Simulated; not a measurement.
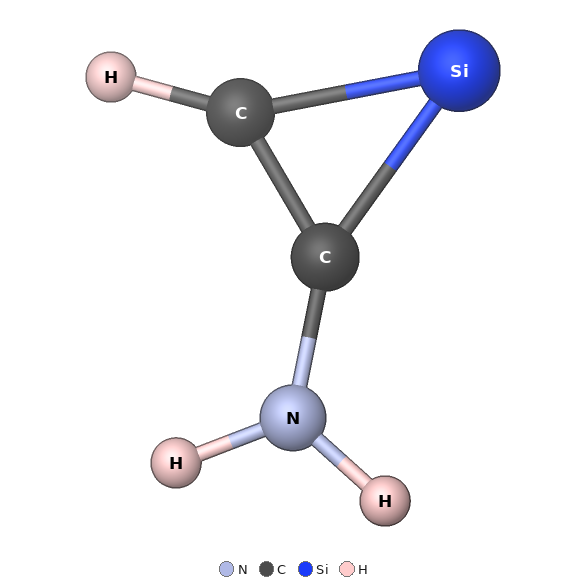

All atoms lie in one plane, which faces the viewer. The computed structure is the end point of a PBE-D4/def2-SVP optimisation. No frequency run is at hand to confirm it as a minimum.

**Which symmetry elements does this geometry have?**

It has 1 mirror plane, so the point group is Cs. The group has 2 operations. The geometry is achiral, and symmetry allows a dipole moment.

Time and hardware: the calculation behind this (7 atoms in its input) took 8.5 s of wall time on 2 threads of Arm Neoverse V2. The host was shared with other jobs. The program was a development build.
